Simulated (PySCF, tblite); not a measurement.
# C₆H₁₇N₂+, an ion with solvent molecules: infrared bands, NMR shifts, interaction energy and core binding energies, part 2 of 3

tblite 0.8.0 and PySCF 2.14.0. Atoms count from 0, parts from 1. Earlier steps stand in the parts before.

### 5 Counterpoise and decomposition: PBE0-D3(BJ)/def2-SVP

What the job is given:

```
{"job": {"kind": "inter", "xc": "PBE0", "basis": "def2-SVP", "disp": "d3bj", "pairs": false}, "charge": 1, "multiplicity": 1, "parts": [{"atoms": "0-20", "charge": 1, "multiplicity": 1}, {"atoms": "21-24", "charge": 0, "multiplicity": 1}]}
C     -1.590548    -1.214345    -0.037435
C     -0.693323     0.016023     0.097776
C     -1.516701     1.202373     0.590528
C      0.509935    -0.284802     1.028843
C      1.758112    -0.083375     0.169427
N      1.287462    -0.328970    -1.211180
C     -0.026273     0.344272    -1.256161
H     -1.984379    -1.498754     0.934047
H     -2.434749    -1.001686    -0.688017
H     -1.048540    -2.066815    -0.442897
H     -2.276720     1.465821    -0.140561
H     -2.017172     0.950122     1.520596
H     -0.887704     2.071917     0.763774
H      0.518685     0.375082     1.892534
H      0.455395    -1.308680     1.396969
H      2.574129    -0.754278     0.430847
H      2.112849     0.946588     0.227181
H      1.142342    -1.333161    -1.334587
H      1.997654     0.030497    -1.991934
H      0.141527     1.418552    -1.349416
H     -0.614403     0.000769    -2.105339
N      2.977094     0.528680    -3.057558
H      3.606649    -0.213987    -3.345744
H      2.490664     0.852151    -3.888189
H      3.551630     1.297442    -2.726398
```

With the program's defaults for keys left out, this is: PBE0-D3(BJ)/def2-SVP interaction energy, counterpoise and uncorrected, gas phase.

The log of the run:

```text
part 1, own basis, geometry of the cluster
coarse grid: 16264 points
cycle   1  E = -290.9279915569  dE =  9.622e-01  |g| = 4.450e-01  |ddm| = 4.408e+00
cycle   2  E = -290.9189784641  dE =  9.013e-03  |g| = 5.194e-01  |ddm| = 1.235e+00
cycle   3  E = -290.9838134999  dE = -6.484e-02  |g| = 5.563e-02  |ddm| = 5.469e-01
cycle   4  E = -290.9843263797  dE = -5.129e-04  |g| = 2.570e-02  |ddm| = 6.304e-02
cycle   5  E = -290.9844721326  dE = -1.458e-04  |g| = 4.244e-03  |ddm| = 2.325e-02
cycle   6  E = -290.9844765064  dE = -4.374e-06  |g| = 8.259e-04  |ddm| = 6.214e-03
final grid: 153448 points
cycle   7  E = -291.0247386201  dE = -5.857e-05  |g| = 9.346e-03  |ddm| = 4.963e-02
cycle   8  E = -291.0247313040  dE =  7.316e-06  |g| = 1.090e-02  |ddm| = 2.181e-02
cycle   9  E = -291.0247618723  dE = -3.057e-05  |g| = 7.751e-04  |ddm| = 1.219e-02
cycle  10  E = -291.0247619961  dE = -1.238e-07  |g| = 2.363e-04  |ddm| = 9.711e-04
cycle  11  E = -291.0247620087  dE = -1.255e-08  |g| = 3.681e-05  |ddm| = 2.371e-04
cycle  12  E = -291.0247620089  dE = -2.515e-10  |g| = 1.638e-05  |ddm| = 5.732e-05
converged SCF energy = -291.0247620089

part 2, own basis, geometry of the cluster
coarse grid: 2928 points
cycle   1  E = -56.4093247008  dE = -8.877e-02  |g| = 3.660e-01  |ddm| = 1.605e+00
cycle   2  E = -56.3971744354  dE =  1.215e-02  |g| = 4.381e-01  |ddm| = 5.833e-01
cycle   3  E = -56.4387692223  dE = -4.159e-02  |g| = 1.749e-02  |ddm| = 3.297e-01
cycle   4  E = -56.4388322094  dE = -6.299e-05  |g| = 1.765e-03  |ddm| = 1.468e-02
cycle   5  E = -56.4388328179  dE = -6.085e-07  |g| = 2.210e-04  |ddm| = 1.483e-03
final grid: 27112 points
cycle   6  E = -56.4405556212  dE = -3.841e-06  |g| = 5.399e-03  |ddm| = 8.351e-03
cycle   7  E = -56.4405522478  dE =  3.373e-06  |g| = 6.753e-03  |ddm| = 8.729e-03
cycle   8  E = -56.4405618949  dE = -9.647e-06  |g| = 4.549e-05  |ddm| = 4.790e-03
cycle   9  E = -56.4405618955  dE = -5.724e-10  |g| = 1.111e-05  |ddm| = 4.674e-05
converged SCF energy = -56.4405618955

part 1, own basis, relaxed alone
coarse grid: 16264 points
cycle   1  E = -290.9360061223  dE =  9.897e-01  |g| = 4.351e-01  |ddm| = 4.410e+00
cycle   2  E = -290.9286801371  dE =  7.326e-03  |g| = 5.010e-01  |ddm| = 1.199e+00
cycle   3  E = -290.9895773225  dE = -6.090e-02  |g| = 5.118e-02  |ddm| = 5.326e-01
cycle   4  E = -290.9899980737  dE = -4.208e-04  |g| = 2.393e-02  |ddm| = 5.792e-02
cycle   5  E = -290.9901225317  dE = -1.245e-04  |g| = 4.156e-03  |ddm| = 2.162e-02
cycle   6  E = -290.9901266632  dE = -4.131e-06  |g| = 7.244e-04  |ddm| = 5.603e-03
final grid: 153448 points
cycle   7  E = -291.0301366876  dE = -5.425e-05  |g| = 9.069e-03  |ddm| = 4.218e-02
cycle   8  E = -291.0301303223  dE =  6.365e-06  |g| = 1.048e-02  |ddm| = 2.106e-02
cycle   9  E = -291.0301584957  dE = -2.817e-05  |g| = 7.123e-04  |ddm| = 1.182e-02
cycle  10  E = -291.0301586004  dE = -1.047e-07  |g| = 2.186e-04  |ddm| = 9.176e-04
cycle  11  E = -291.0301586114  dE = -1.095e-08  |g| = 2.989e-05  |ddm| = 2.187e-04
cycle  12  E = -291.0301586116  dE = -1.962e-10  |g| = 7.348e-06  |ddm| = 4.711e-05
converged SCF energy = -291.0301586116

part 2, own basis, relaxed alone
coarse grid: 2928 points
cycle   1  E = -56.4089149038  dE = -8.422e-02  |g| = 3.678e-01  |ddm| = 1.608e+00
cycle   2  E = -56.3969287030  dE =  1.199e-02  |g| = 4.387e-01  |ddm| = 5.823e-01
cycle   3  E = -56.4385559355  dE = -4.163e-02  |g| = 1.722e-02  |ddm| = 3.284e-01
cycle   4  E = -56.4386169189  dE = -6.098e-05  |g| = 1.760e-03  |ddm| = 1.456e-02
cycle   5  E = -56.4386175213  dE = -6.024e-07  |g| = 2.209e-04  |ddm| = 1.470e-03
final grid: 27112 points
cycle   6  E = -56.4404383387  dE = -4.179e-06  |g| = 5.288e-03  |ddm| = 8.313e-03
cycle   7  E = -56.4404351946  dE =  3.144e-06  |g| = 6.582e-03  |ddm| = 8.490e-03
cycle   8  E = -56.4404443429  dE = -9.148e-06  |g| = 4.553e-05  |ddm| = 4.654e-03
cycle   9  E = -56.4404443434  dE = -5.664e-10  |g| = 1.145e-05  |ddm| = 4.654e-05
converged SCF energy = -56.4404443434

cluster
final grid: 180560 points
cycle   1  E = -347.5112226922  dE = -4.161e-02  |g| = 5.670e-02  |ddm| = 8.077e-01
cycle   2  E = -347.5119108638  dE = -6.882e-04  |g| = 4.034e-02  |ddm| = 1.213e-01
cycle   3  E = -347.5122218938  dE = -3.110e-04  |g| = 1.543e-02  |ddm| = 4.544e-02
cycle   4  E = -347.5122714750  dE = -4.958e-05  |g| = 2.720e-03  |ddm| = 1.392e-02
cycle   5  E = -347.5122728749  dE = -1.400e-06  |g| = 1.234e-03  |ddm| = 3.405e-03
cycle   6  E = -347.5122731872  dE = -3.123e-07  |g| = 1.427e-04  |ddm| = 1.050e-03
cycle   7  E = -347.5122731919  dE = -4.736e-09  |g| = 3.104e-05  |ddm| = 2.130e-04
cycle   8  E = -347.5122731921  dE = -1.894e-10  |g| = 1.423e-05  |ddm| = 4.256e-05
converged SCF energy = -347.5122731921

part 1 in the basis of the cluster
final grid: 180560 points
cycle   1  E = -291.0252010946  dE = -4.416e-04  |g| = 1.370e-03  |ddm| = 1.182e-01
cycle   2  E = -291.0252017383  dE = -6.437e-07  |g| = 5.827e-04  |ddm| = 4.340e-03
cycle   3  E = -291.0252017566  dE = -1.825e-08  |g| = 5.186e-04  |ddm| = 9.934e-04
cycle   4  E = -291.0252018138  dE = -5.726e-08  |g| = 3.464e-05  |ddm| = 4.120e-04
cycle   5  E = -291.0252018141  dE = -2.776e-10  |g| = 5.240e-06  |ddm| = 6.443e-05
converged SCF energy = -291.0252018141

part 2 in the basis of the cluster
final grid: 180560 points
cycle   1  E = -56.4451002305  dE = -4.538e-03  |g| = 1.987e-02  |ddm| = 4.096e-01
cycle   2  E = -56.4451385502  dE = -3.832e-05  |g| = 2.122e-02  |ddm| = 4.371e-02
cycle   3  E = -56.4452350521  dE = -9.650e-05  |g| = 2.509e-03  |ddm| = 1.801e-02
cycle   4  E = -56.4452368131  dE = -1.761e-06  |g| = 9.851e-05  |ddm| = 3.804e-03
cycle   5  E = -56.4452368156  dE = -2.480e-09  |g| = 1.718e-05  |ddm| = 1.011e-04
cycle   6  E = -56.4452368157  dE = -8.123e-11  |g| = 8.809e-07  |ddm| = 2.696e-05
converged SCF energy = -56.4452368157

Interaction energy (kcal/mol)
  counterpoise      -27.595
  uncorrected       -30.806
  dispersion part    -1.343
  deformation         3.322
  binding           -24.273

Decomposition of the uncorrected value (kcal/mol)
  electrostatic     -40.789
  Pauli              38.096
  orbital           -26.769
  dispersion         -1.343

Charge of each part in the cluster: 0.886 0.114
```

Run time: 3.7 min. Hardware: 1 thread of Intel Xeon at 2.50GHz, shared host; peak memory 0.61 GiB.

Contacts at this geometry (a selection, picked against the atoms' radii; other short pairs can be missing):

```tsv
atoms	distance (Å)	kind (by distance and angle)	angle (°)
H18···N21	1.53	hydrogen bond	180
```

The decomposition goes in steps from the parts' own densities: electrostatics between them unchanged, then the rise on making their orbitals orthogonal (called Pauli here; it holds the exchange-correlation between the parts too, so it can be small or negative at long range), then orbital relaxation, then the dispersion term. Charges of the parts share the cluster's density out in proportion to the parts' own densities.

The SCF energies in the log hold no dispersion term; the tabulated energies do.

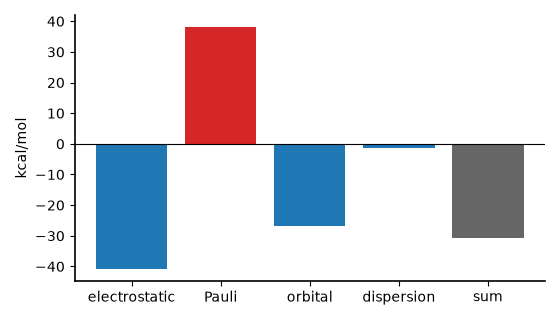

The terms of the uncorrected interaction energy.

The parts:

```tsv
part	SMILES	deformation (kcal/mol)	HOMO alone (eV)	charge in the cluster (e)
1	CC1(C)CC[NH2+]C1	3.40	-13.43	0.886
2	N	-0.07	-7.05	0.114
```

A deformation below zero shows that the part was relaxed at another level.

### 6 Core holes by ΔSCF: SCAN, X2C

Same as in step 5 but for these lines:

```diff
@@ -1,2 +1,2 @@
-{"job": {"kind": "inter", "xc": "PBE0", "basis": "def2-SVP", "disp": "d3bj", "pairs": false}, "charge": 1, "multiplicity": 1, "parts": [{"atoms": "0-20", "charge": 1, "multiplicity": 1}, {"atoms": "21-24", "charge": 0, "multiplicity": 1}]}
+{"job": {"kind": "xps", "holes": 3}, "charge": 1, "multiplicity": 1, "parts": [{"atoms": "0-20", "charge": 1, "multiplicity": 1}, {"atoms": "21-24", "charge": 0, "multiplicity": 1}]}
 C     -1.590548    -1.214345    -0.037435
```

With the program's defaults for keys left out, this is: delta-SCF UKS SCAN, pcX-2 on the ionised atom, pcseg-1 elsewhere, spin-free X2C.

The log of the run:

```text
ground state, core basis on atom 4 (C), 228 functions
  cycle   1  E = -347.99391784  |g| = 6.03e-01
  cycle   2  E = -347.92927195  |g| = 7.72e-01
  cycle   3  E = -348.08513517  |g| = 9.75e-02
  cycle   4  E = -348.08686965  |g| = 4.12e-02
  cycle   5  E = -348.08724916  |g| = 8.89e-03
  cycle   6  E = -348.08726477  |g| = 3.45e-03
  cycle   7  E = -348.08726639  |g| = 9.04e-04
  cycle   8  E = -348.08726761  |g| = 2.12e-04
  E(ground) = -348.10929425 Eh
hole in C 1s of atom 4
  cycle   1  E = -336.64440977  |g| = 1.51e+00
  cycle   2  E = -335.16152044  |g| = 2.25e+00
  cycle   3  E = -337.09534292  |g| = 4.93e-01
  cycle   4  E = -337.15965751  |g| = 3.32e-01
  cycle   5  E = -337.20524028  |g| = 8.23e-02
  cycle   6  E = -337.20765778  |g| = 2.05e-02
  cycle   7  E = -337.20784928  |g| = 8.85e-03
  cycle   8  E = -337.20789475  |g| = 3.00e-03
  cycle   9  E = -337.20790147  |g| = 1.68e-03
  cycle  10  E = -337.20790434  |g| = 8.54e-04
  cycle  11  E = -337.20790372  |g| = 2.12e-04
  E(ion) = -337.22859743 Eh   <S^2> = 0.7701   hole on atom = 1.000   binding energy = 296.079 eV
ground state, core basis on atom 5 (N), 228 functions
  cycle   1  E = -348.09767309  |g| = 7.38e-02
  cycle   2  E = -348.09764242  |g| = 2.13e-02
  cycle   3  E = -348.09762550  |g| = 2.30e-02
  cycle   4  E = -348.09774922  |g| = 1.50e-03
  cycle   5  E = -348.09774959  |g| = 5.30e-04
  cycle   6  E = -348.09774896  |g| = 6.61e-05
  E(ground) = -348.11822083 Eh
hole in N 1s of atom 5
  cycle   1  E = -332.27354830  |g| = 1.87e+00
  cycle   2  E = -330.30781193  |g| = 2.72e+00
  cycle   3  E = -332.81928672  |g| = 5.65e-01
  cycle   4  E = -332.92020875  |g| = 3.38e-01
  cycle   5  E = -332.97569504  |g| = 8.50e-02
  cycle   6  E = -332.97867558  |g| = 1.65e-02
  cycle   7  E = -332.97878814  |g| = 8.04e-03
  cycle   8  E = -332.97882069  |g| = 2.22e-03
  cycle   9  E = -332.97882406  |g| = 1.08e-03
  cycle  10  E = -332.97882475  |g| = 4.42e-04
  E(ion) = -332.99772744 Eh   <S^2> = 0.7661   hole on atom = 1.000   binding energy = 411.450 eV
ground state, core basis on atom 21 (N), 228 functions
  cycle   1  E = -348.09615088  |g| = 7.28e-02
  cycle   2  E = -348.09613713  |g| = 1.64e-02
  cycle   3  E = -348.09609743  |g| = 2.11e-02
  cycle   4  E = -348.09619346  |g| = 1.05e-03
  cycle   5  E = -348.09619418  |g| = 4.07e-04
  E(ground) = -348.11685336 Eh
hole in N 1s of atom 21
  cycle   1  E = -332.33310845  |g| = 1.85e+00
  cycle   2  E = -324.39628533  |g| = 3.22e+00
  cycle   3  E = -332.42048254  |g| = 1.01e+00
  cycle   4  E = -332.91039565  |g| = 4.36e-01
  cycle   5  E = -332.99783415  |g| = 1.37e-01
  cycle   6  E = -333.00435517  |g| = 5.84e-02
  cycle   7  E = -333.00589631  |g| = 1.42e-02
  cycle   8  E = -333.00597078  |g| = 5.97e-03
  cycle   9  E = -333.00598715  |g| = 1.73e-03
  cycle  10  E = -333.00598985  |g| = 5.39e-04
  cycle  11  E = -333.00599014  |g| = 3.12e-04
  E(ion) = -333.02607319 Eh   <S^2> = 0.7636   hole on atom = 1.000   binding energy = 410.641 eV

== part 1 alone, relaxed ==
ground state, core basis on atom 4 (C), 199 functions
  cycle   1  E = -291.42784097  |g| = 5.45e-01
  cycle   2  E = -291.37722085  |g| = 6.93e-01
  cycle   3  E = -291.50852308  |g| = 8.80e-02
  cycle   4  E = -291.50992029  |g| = 3.85e-02
  cycle   5  E = -291.51026093  |g| = 7.05e-03
  cycle   6  E = -291.51027156  |g| = 1.74e-03
  cycle   7  E = -291.51027258  |g| = 9.46e-04
  cycle   8  E = -291.51027266  |g| = 1.37e-04
  E(ground) = -291.52742902 Eh
hole in C 1s of atom 4
  cycle   1  E = -280.03395652  |g| = 1.51e+00
  cycle   2  E = -277.23996289  |g| = 2.54e+00
  cycle   3  E = -280.28913865  |g| = 7.80e-01
  cycle   4  E = -280.53934444  |g| = 3.58e-01
  cycle   5  E = -280.58945977  |g| = 9.94e-02
  cycle   6  E = -280.59266291  |g| = 3.37e-02
  cycle   7  E = -280.59320129  |g| = 9.79e-03
  cycle   8  E = -280.59325081  |g| = 2.83e-03
  cycle   9  E = -280.59325530  |g| = 1.47e-03
  cycle  10  E = -280.59325700  |g| = 6.58e-04
  cycle  11  E = -280.59325757  |g| = 2.65e-04
  E(ion) = -280.60891663 Eh   <S^2> = 0.7690   hole on atom = 1.000   binding energy = 297.108 eV
ground state, core basis on atom 5 (N), 199 functions
  cycle   1  E = -291.52170851  |g| = 7.36e-02
  cycle   2  E = -291.52168129  |g| = 2.03e-02
  cycle   3  E = -291.52166223  |g| = 2.21e-02
  cycle   4  E = -291.52177826  |g| = 1.21e-03
  cycle   5  E = -291.52177892  |g| = 3.90e-04
  E(ground) = -291.53681745 Eh
hole in N 1s of atom 5
  cycle   1  E = -275.62572300  |g| = 1.86e+00
  cycle   2  E = -268.61202771  |g| = 3.77e+00
  cycle   3  E = -275.93504550  |g| = 7.98e-01
  cycle   4  E = -276.21567410  |g| = 4.46e-01
  cycle   5  E = -276.31289885  |g| = 1.01e-01
  cycle   6  E = -276.31731777  |g| = 3.73e-02
  cycle   7  E = -276.31796007  |g| = 1.05e-02
  cycle   8  E = -276.31801250  |g| = 2.93e-03
  cycle   9  E = -276.31801709  |g| = 1.47e-03
  cycle  10  E = -276.31801847  |g| = 4.26e-04
  E(ion) = -276.33122581 Eh   <S^2> = 0.7660   hole on atom = 1.000   binding energy = 413.765 eV

== part 2 alone, relaxed ==
ground state, core basis on atom 0 (N), 60 functions
  cycle   1  E = -56.53503569  |g| = 4.43e-01
  cycle   2  E = -56.47590825  |g| = 6.97e-01
  cycle   3  E = -56.57723056  |g| = 2.57e-02
  cycle   4  E = -56.57730506  |g| = 5.61e-03
  cycle   5  E = -56.57730831  |g| = 1.51e-03
  cycle   6  E = -56.57730853  |g| = 2.89e-05
  E(ground) = -56.57669984 Eh
hole in N 1s of atom 0
  cycle   1  E = -41.01551929  |g| = 1.84e+00
  cycle   2  E = -40.69885862  |g| = 1.85e+00
  cycle   3  E = -41.65497079  |g| = 2.80e-01
  cycle   4  E = -41.67516896  |g| = 1.68e-02
  cycle   5  E = -41.67525756  |g| = 6.78e-03
  cycle   6  E = -41.67527779  |g| = 1.59e-03
  cycle   7  E = -41.67527984  |g| = 5.24e-04
  cycle   8  E = -41.67528025  |g| = 1.06e-04
  E(ion) = -41.67418110 Eh   <S^2> = 0.7638   hole on atom = 1.000   binding energy = 405.518 eV
```

Wall time 7.4 min (1 thread of Intel Xeon at 2.50GHz, shared host); peak memory 0.62 GiB.

The holes in one table. −ε is the ground-state orbital energy:

```tsv
hole	stands for	environment	ΔSCF (eV)	−ε (eV)	⟨S²⟩
C1s on C4	C4	carbon bonded to C, N, 2 H	296.08	279.0	0.770
N1s on N5	N5	nitrogen bonded to 2 C, 2 H	411.45	392.4	0.766
N1s on N21	N21	nitrogen bonded to 3 H	410.64	390.8	0.764
```

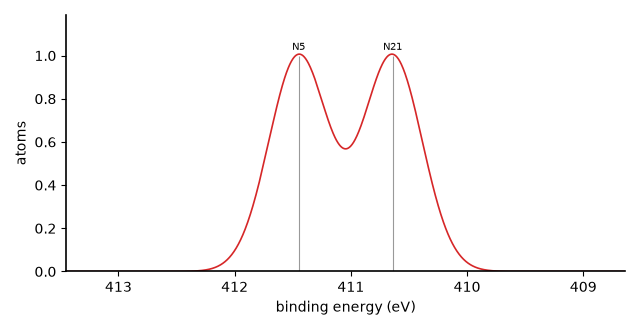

The N1s photoelectron lines, weighted by the number of atoms. Lines are broadened to a width of 0.60 eV (Gaussian).

What binding changes (parts relaxed alone, same level, their own basis):

```tsv
hole	alone (eV)	in the cluster	change (eV)
C1s on C4	297.11	296.08	-1.03
N1s on N5	413.77	411.45	-2.32
N1s on N21	405.52	410.64	+5.12
```

[end of part 2 of 3]
